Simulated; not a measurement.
# AlN (F-43m): F_N, q = −1, part 3 of 3

How does the lattice of AlN (F-43m) respond to F_N at charge −1, and which states lie at the filling edge? The model is a cell of 54 host atoms with 1 N taken out and 1 F put in.

Plane-wave PAW DFT, r2SCAN, HSE06 and PBE0; relaxation and single points of a defect supercell at fixed charge in a uniform background.

So far. Step 4 (Levels and charges at this geometry): Under HSE06 at the first k-point of a 2×2×2 shifted mesh, the highest filled state is spin up, spread over 13 of 54 atoms, and the lowest empty one, 1.40 eV above it, is spin down, spread over 25 of 54 atoms.

## 4. Levels and charges at this geometry (continued)

Level of this step: plane-wave PAW DFT, HSE06; single point of a supercell at fixed charge in a uniform background; PAW set soft_1.

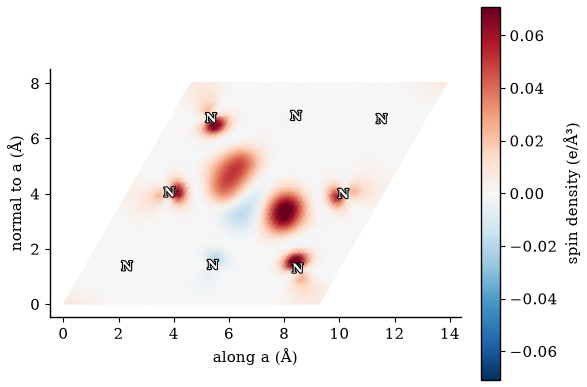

Spin density in the ac plane at fractional y = 0.417, through the centre, with atoms of N within 0.45 Å of it.

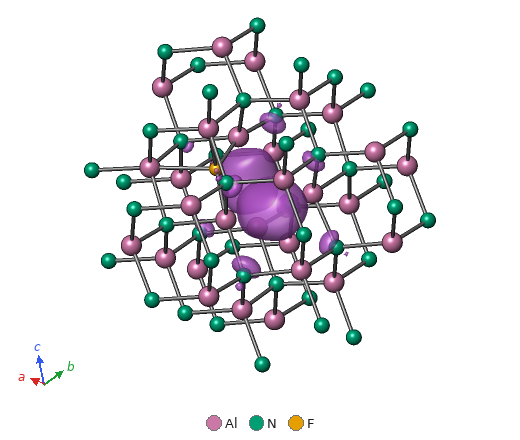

Surface of spin density = 0.027 e/Å³, which holds about 50 % of the integral of its size. Atoms within 5.5 Å of the centre are drawn.

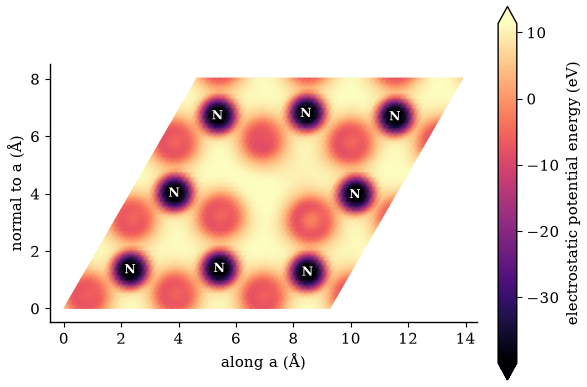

Electrostatic potential energy in the ac plane at fractional y = 0.417, through the centre, with atoms of N within 0.45 Å of it. With pseudopotentials it is smooth inside the atoms' cores, unlike the true potential.

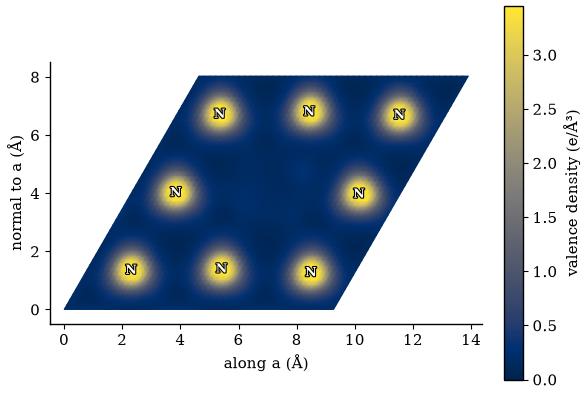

Valence density in the ac plane at fractional y = 0.417, through the centre, with atoms of N within 0.45 Å of it. It is the smooth field of the valence electrons, not physical close to the nuclei.

## 5. Single point, PBE0

PBE0 on the same structure is run to see how far the result rests on the functional.

File qm1_M1.hyb2/input.yaml:

```yaml
crystal:
  checkpoint: "../qm1_M1.hrelax.run"
  host: checkpoint
total_charge: -1
basis:
  ecutwfc: 420
  xc_grid: 2
hamiltonian:
  xc: pbe0
  pseudopotentials: { kind: paw, paw: { folder: soft_1 } }
kpoints:
  mp_grid: { grid: [2, 2, 2], shift: [0.5, 0.5, 0.5] }
magnetization:
  spin_polarized: true
  initial_magnetization: 1
  spin_locking: { lock_magnetization: hard }
scf:
  occupations: { method: fixed }
  max_iter: 80
output:
  forces: true
  charged_corrections:
    epsilon: 4.64
    static_epsilon: 8.51
    defect_position: [0.416667, 0.416667, 0.416667]
  eigenvalues: true
checkpoint:
  read: "../qm1_M1.hrelax.run"
  write: "../qm1_M1.hyb2.run"
  compress: false
  write_wavefunctions: false
  write_every: 100000
```

Launch:

```console
dft run input.yaml --threads 8 --pin off --max-ram 18841MiB --backend cpu --events-out ev --progress --plain --runs-dir out
```

Numbers of over 12 decimals in the logs are rounded to 6 here.

The program printed:

```text
[...]
Warning: checkpoint.read: hamiltonian.xc differs: saved hse06, current pbe0; the SCF iterates under this deck's functional from the saved state
Warning: checkpoint.read: where the exact-exchange loop starts from the saved orbitals it accepts no state on its first cycle, because this run solves another Hamiltonian than the state is shown to have been converged in: a small first step does not show that [...]
[...]
Crystal: 54 atoms, lattice volume = 563.102 Å³
Basis set: ecut = 420 eV, 10969 PW (Γ), exchange–correlation on 128×128×128 points (8 copies of the dense FFT grid, shifted against one another)
Bands: 164, of which v1, the nominal top of the filled ones, is band 110 counted from 1 (109 counted from 0)
Symmetry: 1 space group operations
[...]
k-points: 4 of 8 (time reversal used)
[...]
Frozen-core exchange: fock
[...]
atom   1  Al     0.05078861     0.04475738     0.05016677
  atom   2  N     -0.02995805    -0.00242371    -0.04107576
  [... 7 atoms left out ...]
  atom  10  N     -0.08118569    -0.07525245    -0.03914770
  [... 5 atoms left out ...]
  atom  16  N     -0.00301593    -0.08940828     0.07344557
  [... 5 atoms left out ...]
  atom  22  N     -0.01642933    -0.05145095     0.00835288
  [... 3 atoms left out ...]
  atom  26  N     -0.04470495    -0.03763587    -0.06402692
  atom  27  Al     0.23612764     0.08332383     0.13493505
  atom  28  F     -0.06855985    -0.06767833    -0.01319677
  atom  29  Al    -0.00795563    -0.14045450    -0.00374676
  [... 3 atoms left out ...]
  atom  33  Al    -0.08477615    -0.06175081    -0.22678000
  atom  34  N     -0.13967552    -0.00269341    -0.04233766
  [... 10 atoms left out ...]
  atom  45  Al    -0.07912806    -0.01418489    -0.06356868
  [... 9 atoms left out ...]
  max |Σ_I F_I| component: 5.75e-5 eV/Å
[...]
E_corr1          = +0.542727  (monopole, q²α_M/2εL)
[...]
--- Band table (eV; the first three rows and the last of 8) ---
[...]
[... further k-points left out ...]
[key lines of the parts left out:]
Magnetization: 1.0000 μB (110.0000 up, 109.0000 down)
Free energy (F): -25380.666710 eV
Fermi energy:    9.756079 (↑ 9.756079, ↓ 7.418958) eV
```

The job ended after 6.7 min (8 threads of Arm Neoverse V2, shared host; peak memory 8.1 GiB; 51 min of CPU time).

Under PBE0 at a 2×2×2 shifted mesh the largest force component on this structure is 0.24 eV/Å, so it isn't at rest in these settings. Filled and empty levels lie 1.56 eV apart.

The largest moments in the atoms' spheres: N44 0.03, N12 0.03, N32 0.02, N10 0.02, N34 0.02, N46 0.02 μB.

## 6. What came out

```json
{
  "charge": "−1",
  "total moment": "1.00 μB, locked in the input",
  "energy gained in the first finished relaxation of this state as set up": "3.89 eV, from the randomly displaced start",
  "largest displacement from the ideal sites (HSE06)": "1.75 Å, counted against the far atoms",
  "neighbours of F28 (HSE06)": "Al 1.77, Al 1.78, Al 2.09, Al 2.14, N 2.33, N 2.35, N 2.35, N 2.37 Å",
  "move of F28 off its site": "1.75 Å",
  "highest filled state at the first k-point": "spin up, spread over 13 of 54 atoms",
  "lowest empty state at the first k-point": "1.40 eV above it, spin down, spread over 25 of 54 atoms",
  "largest moment in an atom's sphere": "0.03 μB on N44, 3.2 Å from the centre"
}
```

In words: At charge −1 the cell relaxes by 3.89 eV from its start (a figure that depends in part on that start) in its first finished relaxation; after the last one (HSE06) atoms stand up to 1.75 Å from the ideal sites; at the first k-point the highest filled state is spread over 13 of 54 atoms and the lowest empty one lies 1.40 eV above it. The energy fell by 3.895 eV from the randomly displaced start; against the sites as typed, F28 ends farthest off, by 1.72 Å, once the mean shift is taken out. F28 ends 1.73 Å from where it was put, so the defect's name tells the start alone. Under HSE06, from the first step to the last the energy fell by 0.001 eV, and the largest move was 0.011 Å (Al29). Under HSE06 at a 2×2×2 shifted mesh the largest force component on this structure is 0.23 eV/Å, so it isn't at rest in these settings. Limits: the structures are those of HSE06; force components of up to 0.24 eV/Å remain in a run at the final settings.

[Logs are printed without paths, hosts, clocks, repeated set-up lines and the standing remarks that a program may print on its own settings, such as how far it seeks lower states.]

[Hosts, paths, dates, database ids (printed as entryN), source tags and the programs' standing remarks are cut or masked in the printed files.]

[A defect's name tells the site on which it was built; relaxed atoms can leave that site.]

[For some hosts the program warned that the k-mesh of the response run may be too coarse for force constants and the static dielectric constant; such warnings are not shown here.]
